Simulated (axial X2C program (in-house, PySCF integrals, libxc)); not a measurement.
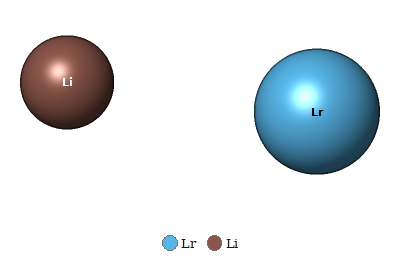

**Figure 1.** The molecule at the reference distance of 3.453 Å.

## LrLi⁺: relativistic diatomic calculation

LrLi⁺, single determinant with Ω = 3/2 (not the lowest found). The distance is the PBE0 minimum at charge 1. Computed at this level: expectation values, HF and Kohn-Sham, two-component X2C with atomic mean-field Coulomb and Gaunt terms, Lr dyall-cv3z, Li dyall-cv3z (cores contracted) (axial X2C program (in-house, PySCF integrals, libxc)).

Input file:
```
{"zs": [103, 3], "q": 1, "bas": ["dyall-cv3z", "dyall-cv3z"], "r0": 2.94, "levels": ["PBE0", "HF", "LDA", "BHandHLYP", "BP86"], "nst": 2}
```

The line is the task of a batch: nuclear charges, charge, bases, the levels to run, a first guess of the distance and further settings. This report covers the levels named above. The log is that of the reference distance, started from orbitals converged before.

The run was one of a batch that the task file lists, launched with:
```bash
python <driver script> task.json out
```

The program's output:
```
two-component X2C + atomic mean field  PBE0
basis functions 256  fitting functions 1175  grid points 5088
iter        total energy     max residual
   1     -37662.833586820     4.10e-05
   2     -37662.833586820     5.92e-07
converged
one-electron -50938.14065758  Coulomb 13882.23825286  exact exchange -149.22124400  xc functional -459.15903310  nuclear repulsion 47.35469394  atomic mean-field constant -45.90559895
```

Expectation values by level of theory:

| quantity | PBE0 | HF | LDA | BHandHLYP | BP86 |
| --- | --- | --- | --- | --- | --- |
| effective field for an electron dipole moment (GV/cm) | 79.8 | 465 | 22.8 | 112 | 33.8 |
| field gradient at the first nucleus (a.u.) | 0.952 | 0.542 | 1.08 | 1.47 | 0.944 |
| field gradient at the second nucleus (a.u.) | −0.00547 | −0.00742 | −0.00471 | −0.00650 | −0.00424 |
| A∥/gI, first nucleus (MHz) | −1730 | −7110 | −432 | −1490 | −969 |
| A∥/gI, second nucleus (MHz) | 4.04 | 13.7 | 2.10 | 4.24 | 3.12 |

Each column comes from one determinant, in a basis with contracted cores. The levels disagree widely: the effective field runs from 22.8 to 465 GV/cm, A∥/gI at the first nucleus runs from −7110 to −432 MHz, A∥/gI at the second nucleus runs from 2.10 to 13.7 MHz and the field gradient at the first nucleus runs from 0.542 to 1.47 a.u. They may not all have settled in the same state, and these values aren't reliable properties of the molecule.

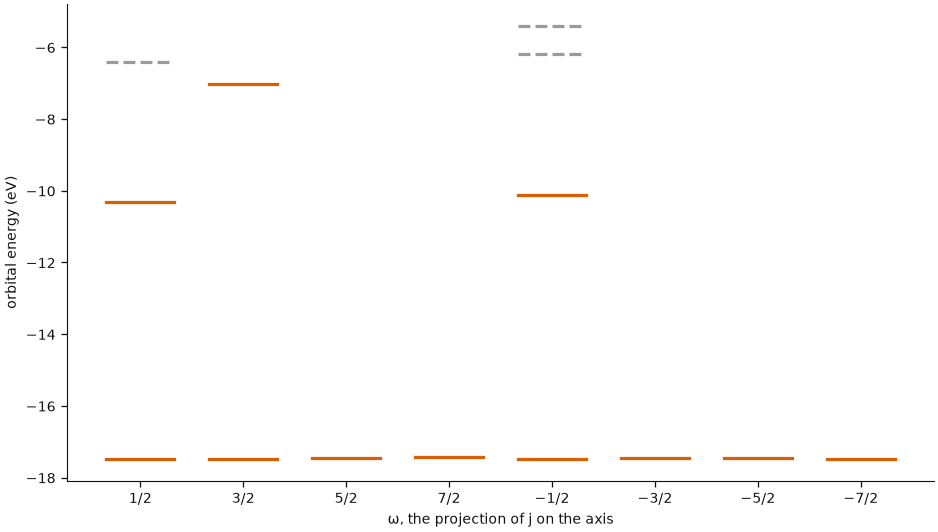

**Figure 2.** Orbital energies (PBE0) near the frontier at 3.45 Å, filled (solid) and empty (dashed). The highest filled spinor (3/2; 86 % Lr d, 8 % Li p) lies at −7.01 eV, the lowest empty one (1/2; 36 % Lr p, 31 % Li s) at −6.40 eV.

Key numbers:

- outcome: converged; the levels of theory disagree widely
- hardware: 1 thread of Intel Xeon (Sapphire Rapids), 64 GiB of memory available, shared host
- wall time: 13 s
- peak memory: 0.49 GiB
